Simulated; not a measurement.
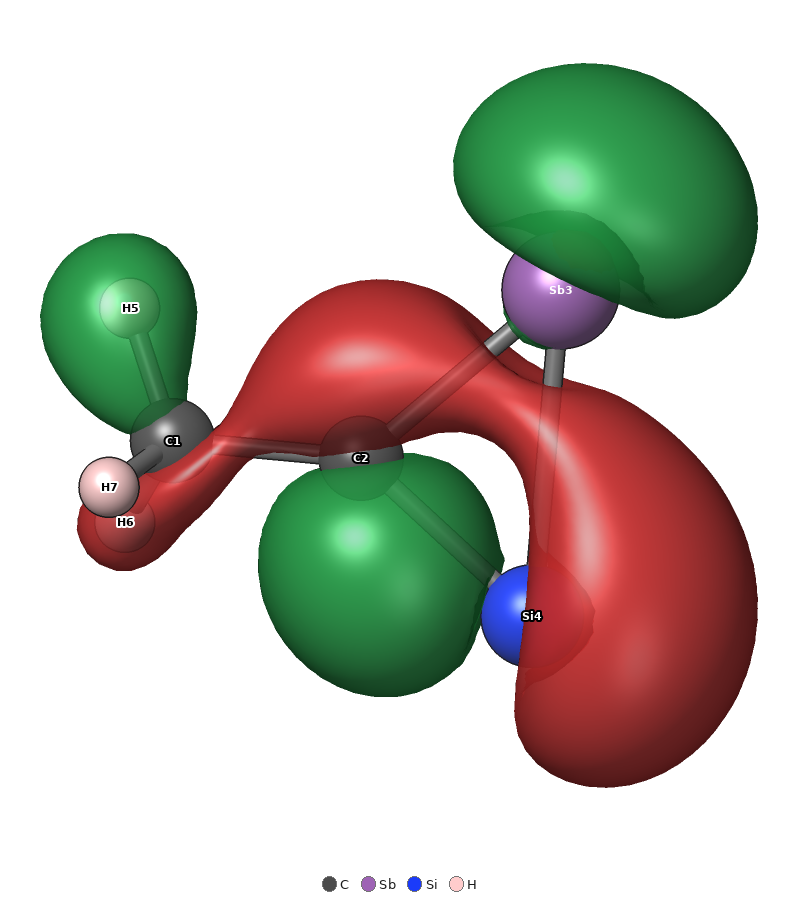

Figure. C$_{2}$H$_{3}$SbSi (SMILES C[C]1=[Si]=[Sb]1). The HOMO−1 at ±0.1 Å⁻³ᐟ² (green and red are the two phases), seen across its widest extent.

Geometry: B3LYP-D3(BJ)/def2-SVP; core potentials replace the inner electrons of Sb.

The calculation used isolated molecule in a Gaussian basis; Kohn-Sham density functional theory, functional PBE0.

```csv
atom,x (Å),y (Å),z (Å)
C,-0.7424,1.0515,0.2700
C,-1.2069,0.0199,-0.6966
Sb,-1.6324,0.0033,-2.7170
Si,-1.6643,-1.7369,-0.8201
H,-0.8193,2.0824,-0.1088
H,-1.2965,0.9768,1.2225
H,0.3187,0.8644,0.5192
```

Question: What is the character of this orbital?

Answer: By Hirshfeld shares it lies mainly on Si4 (about 35 %), Sb3 (about 30 %) and C2 (about 25 %). Its energy is −6.80 eV.

The run behind this (7 atoms in its input) took 13 s of wall time on one thread of Intel Xeon Platinum 8259CL (Skylake/Cascade Lake). The host was shared, so the time is rough. The program was a development build.
